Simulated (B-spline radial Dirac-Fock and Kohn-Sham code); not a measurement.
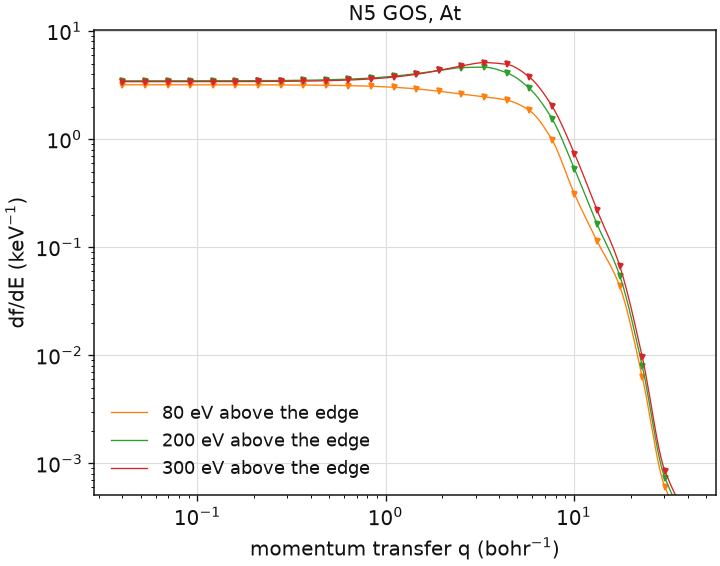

**Figure.** The generalised oscillator strength of one subshell against momentum transfer, at the energies in the key. The figure is for the astatine atom, N5 (4d5/2) edge at 507.0 eV. Method: first Born approximation, a Dirac–Hartree–Slater potential with a Latter tail, continuum alone (no white lines) (computed with a B-spline radial code).

At 300 eV above the edge the optical limit (small q) is 3.40 keV⁻¹; the strength rises to 5.10 keV⁻¹ at q ≈ 3.3 bohr⁻¹ and has dropped to half near q ≈ 7.0 bohr⁻¹. At 80 eV above the edge the optical limit is 3.18 keV⁻¹.
